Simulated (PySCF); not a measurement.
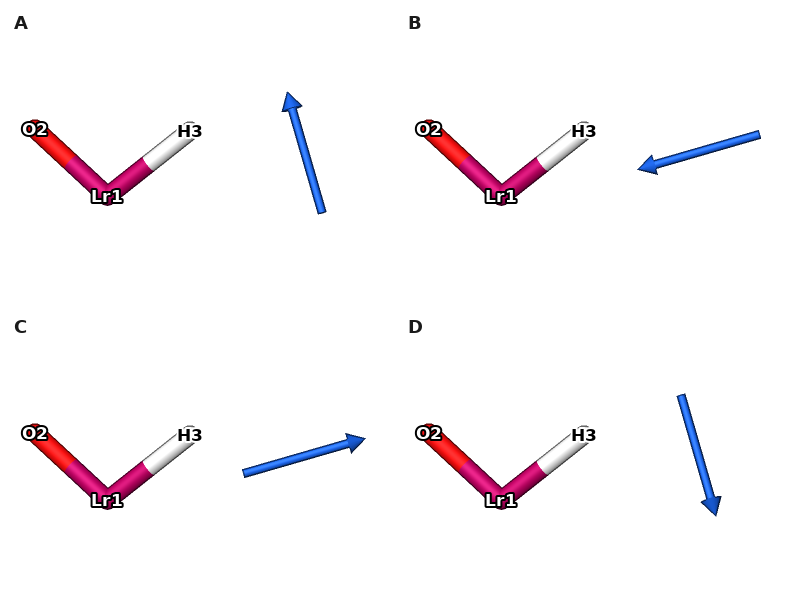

The same molecule four times, each with an arrow. Charge 0, singlet. The computed structure is the end point of a PBE0/RSC97/def2-TZVP with core potentials optimisation. Method: RKS-based PBE0, Lr Stuttgart RSC 1997 with ECP60, O def2-TZVP, H def2-TZVP; scalar-relativistic core potentials; density fitting (PySCF 2.14.0).

Which arrow points along the dipole moment, from the negative to the positive end?

Answer. D. The dipole moment is 7.24 D; it points from the side of O2 to the side of Lr1 (the outermost atoms at the two ends).

The search tried a few shapes and spins; others may lie lower.

The PySCF run behind this (3 atoms in its input) took 41 s (wall time) on 4 threads (processor not recorded).
